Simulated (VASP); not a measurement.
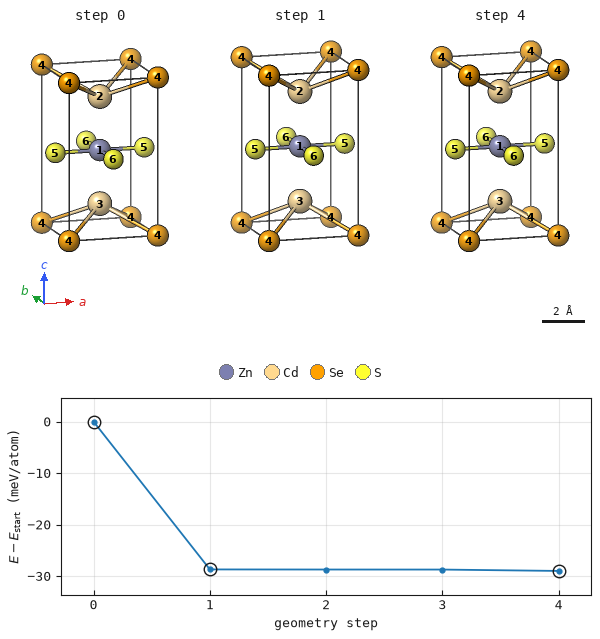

Frames of a relaxation of solid ZnCd2SeS2 (a generated structure, set up in P4/mmm), marked on the history of the run. Style: ball-and-stick. Shown: the cell of the calculation, slightly off an axis.

The run lets cell and atoms move.

Level of theory: Kohn-Sham DFT of a periodic cell, PBE, VASP PAW PBE potentials, recommended (VASP).

Input
```
PREC = Normal ; ENCUT = 520
EDIFF = 1E-4 ; ISMEAR = 0
SIGMA = 0.15 ; LREAL = F
LASPH = T ; NELM = 60
ALGO = Fast ; ISIF = 3
LWAVE = F ; LCHARG = F
GGA = PE ; IBRION = 2
NSW = 24 ; EDIFFG = -0.08
```

Launched with:
```bash
cat potpaw_PBE.64/Zn/POTCAR potpaw_PBE.64/Cd/POTCAR potpaw_PBE.64/Se/POTCAR potpaw_PBE.64/S/POTCAR > POTCAR
mpirun -np 1 vasp_std > vasp.out
```

Question: Describe the path.

Answer: The largest moves relative to the cell, 0.052 Å, are those of Cd2 and Cd3. Cd2 goes along −c. S and Se and Zn stay in place. The volume changes by +5.7 %, with a = b 4.452 → 4.472 Å (+0.5 %), c 7.747 → 8.111 Å (+4.7 %). Among the contacts that change: Cd2–Cd3 2.497 → 2.718 Å, Zn1–Cd2 2.625 → 2.697 Å, Cd2–Se4 3.387 → 3.442 Å, Zn1–S5 2.226 → 2.236 Å. The space group stays P4/mmm (No. 123). Over 4 geometry steps the energy falls by 29.0 meV per atom. The largest force component goes from 1.2 to 0.066 eV/Å. The pressure goes from 2.44 to 0.04 GPa. It ran on 1 thread of Intel(R) Xeon(R) 6975P-C (Granite Rapids) (shared host). From step 0 to 1: Cd atoms move most (0.06 Å), volume +5.7 %, energy −28.7 meV per atom. From step 1 to 4: energy −0.3 meV per atom.

```tsv
step	E − E(0), meV/atom	largest force component, eV/Å	pressure, GPa	volume, Å³/atom
0	0.00	1.1664	2.44	25.591
1	-28.70	0.1424	0.14	27.048
2	-28.72	0.1240	-0.07	27.033
3	-28.73	0.1018	0.08	26.986
4	-28.99	0.0658	0.04	27.037
```

Limits of the set-up: without a dispersion correction the spacing of layers or molecules that only dispersion holds together is unreliable.

Time and hardware: the PBE cell relaxation behind this (6 atoms in its input) needed 30 s of wall time on one MPI rank of Intel Xeon 6975P-C (Granite Rapids). The machine was shared with other jobs.
